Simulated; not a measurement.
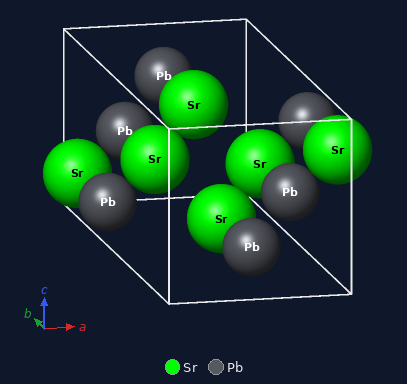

The image is a spheres-only drawing of a crystal, viewed slightly off an axis. The frame is the conventional unit cell; atoms at its boundary are shown with their periodic copies.

Cell dimensions are a = 5.057 Å, b = 12.354 Å, c = 4.840 Å, α = 90.00°, β = 90.00°, γ = 90.00°.

**What is the formula unit?**

SrPb. The cell holds 4 Sr, 4 Pb, counting shared atoms by their share.

**Which Bravais lattice does it have?**

Base-centred orthorhombic.

**Which of the 230 space groups is it?**

Cmcm (No. 63), with Sr on 4c and Pb on 4c.

The structure was taken from a structure type known for this compound. The geometry comes from a coarse first relaxation with DFT PBE, scalar-relativistic, plane waves, PAW.

Timing: the PBE cell relaxation behind this (4 atoms in its input) took 17 s of wall time on 4 threads of Intel Xeon at 2.5 GHz (Skylake/Cascade Lake), with a peak memory of 0.55 GiB. The host was shared, so the time is rough. The program was a development build.
